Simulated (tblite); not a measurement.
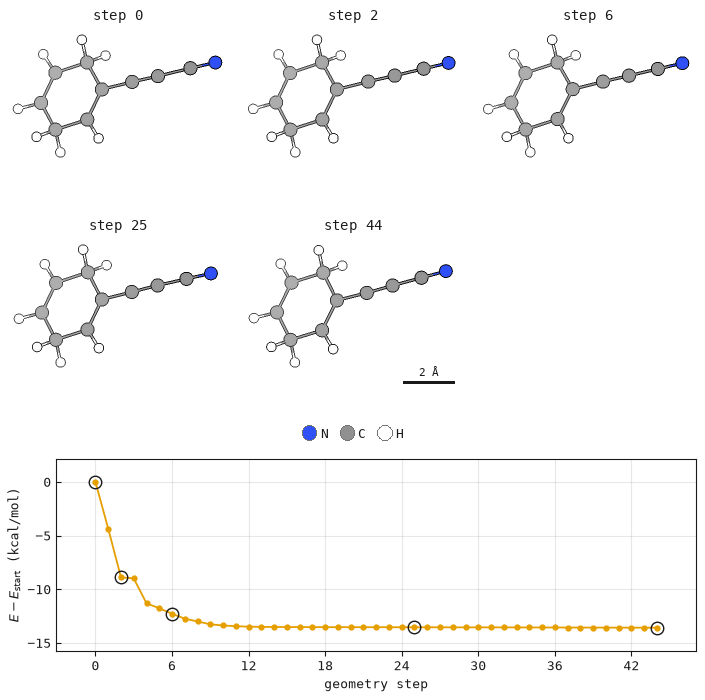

Frames of a relaxation of C9H7N, marked on the history of the run. The picture is a ball-and-stick view, seen at a tilt.

Method: GFN2-xTB geometry optimisation, gas phase (tblite 0.8.0). 

### Describe the path.

The largest move after the best rigid fit is that of the N atom, 0.24 Å. By element the largest moves are N 0.24 Å, C 0.20 Å, H 0.11 Å. Some distances before and after: C–C 1.525 → 1.358 Å, C–N 1.175 → 1.151 Å, C–C 1.425 → 1.405 Å, C–C 1.340 → 1.321 Å. Bond angles that change, for instance: C–C–C 118.2° → 115.8°, C–C–H 117.5° → 115.3°. Over 44 geometry steps the energy falls by 13.6 kcal/mol. The run took 0.5 s on 1 thread of Arm Neoverse N1 (shared host). From step 0 to 2: the N atom moves most (0.09 Å), energy −8.88 kcal/mol. From step 2 to 6: the N atom moves most (0.06 Å), energy −3.39 kcal/mol. From step 6 to 25: N and C atoms move most (0.07 Å), energy −1.26 kcal/mol. From step 25 to 44: the N atom moves most (0.10 Å), energy −0.04 kcal/mol.
